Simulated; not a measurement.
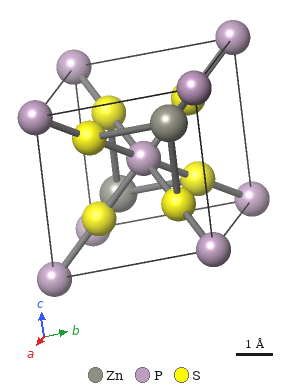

Starting structure of crystalline ZnPS3 (built on the CsInF3-225 type type). The picture is a ball-and-stick view of the cell of the calculation, seen slightly off an axis.

These are results of DFT, r2SCAN+rVV10, plane waves, PAW, not measurements.

Input file:
```yaml
crystal:
  lattice:
    - [0.0, 4.4486236876, 4.4486236876]
    - [4.4486236876, 0.0, 4.4486236876]
    - [4.4486236876, 4.4486236876, 0.0]
  atoms:
    - { symbol: Zn, position: [0.25, 0.25, 0.25] }
    - { symbol: Zn, position: [0.75, 0.75, 0.75] }
    - { symbol: P, position: [0.5, 0.5, 0.5] }
    - { symbol: P, position: [0.0, 0.0, 0.0] }
    - { symbol: S, position: [0.2499998973, 0.2499998973, 0.7500001027] }
    - { symbol: S, position: [0.2499998973, 0.7500001027, 0.7500001027] }
    - { symbol: S, position: [0.7500001027, 0.7500001027, 0.2499998973] }
    - { symbol: S, position: [0.2499998973, 0.7500001027, 0.2499998973] }
    - { symbol: S, position: [0.7500001027, 0.2499998973, 0.7500001027] }
    - { symbol: S, position: [0.7500001027, 0.2499998973, 0.2499998973] }
kpoints:
  mp_grid: { grid: [4, 4, 4] }
hamiltonian:
  xc: r2scan
  dispersion: rvv10
scf:
  occupations: { method: fermi_dirac, width: 0.03 }
relax:
  f_tol: 0.01
  cell: {}
  max_steps: 120
output:
  write_density: true
  write_potential: true
  elf: true
  volumetric_format: npy
```

Launched with:
```bash
dft run input.yaml --threads 4 --pin off --max-ram 4608MiB --backend cpu --events-out ev --progress --plain --runs-dir out
```

Where does the relaxation end?

Answer. After 2 accepted moves (3 points after the start) the energy has fallen by 1.5 meV per atom. All forces vanish by symmetry, so only the cell relaxes. The pressure goes from 1.48 to 0.02 GPa. The SCF was repeated once at an unchanged geometry on a basis and grid sized afresh for the cell, which shifted the energy by 0.1 meV per atom at most. No atom moves by more than 0.005 Å relative to the cell. The volume changes by +1.9 %, with a = b = c 6.291 → 6.331 Å (+0.6 %). Some distances before and after: Zn1–S10 3.146 → 3.165 Å, P3–S10 2.224 → 2.238 Å. The space group stays Pm-3m (No. 221). Cost: 21 s on 4 threads of Arm Neoverse V2, on a shared host, peak memory 1.3 GiB.

Final geometry:

```
Zn P S
1.0
     0.00000    4.47635    4.47635
     4.47635    0.00000    4.47635
     4.47635    4.47635    0.00000
Zn P S
2 2 6
Cartesian
  2.2382 2.2382 2.2382
  6.7145 6.7145 6.7145
  4.4764 4.4764 4.4764
  0.0000 0.0000 0.0000
  4.4764 4.4764 2.2382
  6.7145 4.4764 4.4764
  4.4764 4.4764 6.7145
  4.4764 2.2382 4.4764
  4.4764 6.7145 4.4764
  2.2382 4.4764 4.4764
```
